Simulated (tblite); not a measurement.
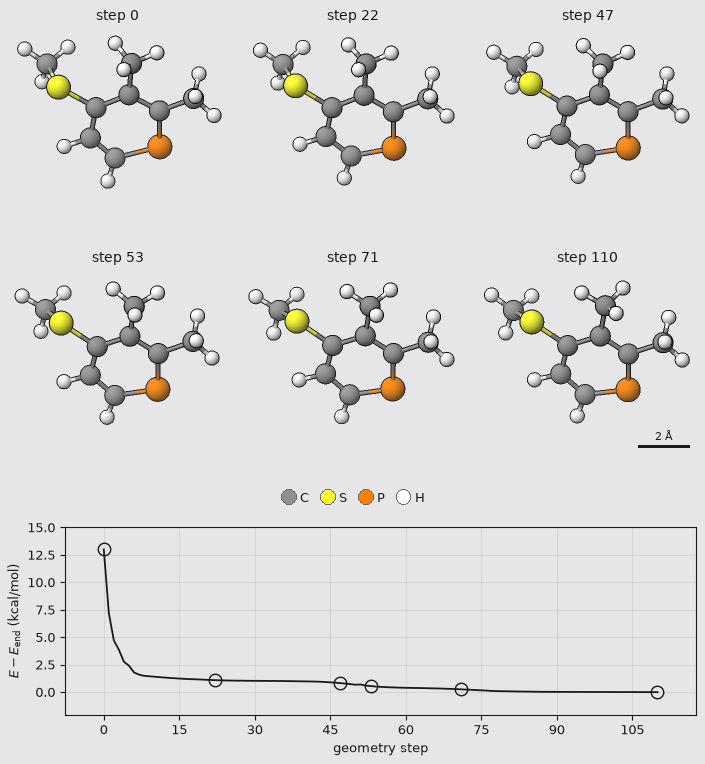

Frames of a relaxation of C8H11PS, marked on the history of the run. Style: ball-and-stick. Shown at a tilt.

Theory: GFN2-xTB geometry optimisation, gas phase in tblite. 

**What happens along the run?**

The energy falls by 13.0 kcal/mol in 110 geometry steps. The largest move after the best rigid fit is that of an H atom, 0.88 Å. Largest moves by element: H 0.88 Å, S 0.32 Å, C 0.28 Å, P 0.26 Å. Among the contacts that change: C–P 1.862 → 1.745 Å, C–P 1.827 → 1.730 Å, C–C 1.426 → 1.388 Å, C–C 1.522 → 1.499 Å. Among the angles between lasting bonds that change: S–C–H 109.6° → 106.0°, H–C–H 105.7° → 109.0°, P–C–C 122.5° → 125.5°. Among other motions, torsion angles change about C–C by about 45°, C–S by about 25°. From step 0 to 22: the P atom moves most (0.24 Å), energy −11.9 kcal/mol. From step 22 to 47: an H atom moves most (0.27 Å), energy −0.27 kcal/mol. From step 47 to 53: an H atom moves most (0.21 Å), energy −0.26 kcal/mol. From step 53 to 71: an H atom moves most (0.25 Å), energy −0.31 kcal/mol. From step 71 to 110: H atoms move most (0.22 Å), energy −0.26 kcal/mol.

| step | E − E(0), kcal/mol |
| --- | --- |
| 0 | 0.00 |
| 1 | -5.79 |
| 2 | -8.29 |
| 3 | -9.14 |
| 4 | -10.23 |
| 5 | -10.59 |
| 6 | -11.21 |
| 7 | -11.40 |
| 8 | -11.51 |
| 9 | -11.55 |
| 10 | -11.59 |
| 15 | -11.76 |
| 21 | -11.89 |
| 26 | -11.95 |
| 31 | -11.97 |
| 36 | -11.99 |
| 42 | -12.03 |
| 47 | -12.18 |
| 52 | -12.40 |
| 57 | -12.56 |
| 63 | -12.63 |
| 68 | -12.69 |
| 73 | -12.79 |
| 78 | -12.90 |
| 84 | -12.95 |
| 89 | -12.97 |
| 94 | -12.98 |
| 99 | -12.99 |
| 105 | -12.99 |
| 110 | -13.00 |
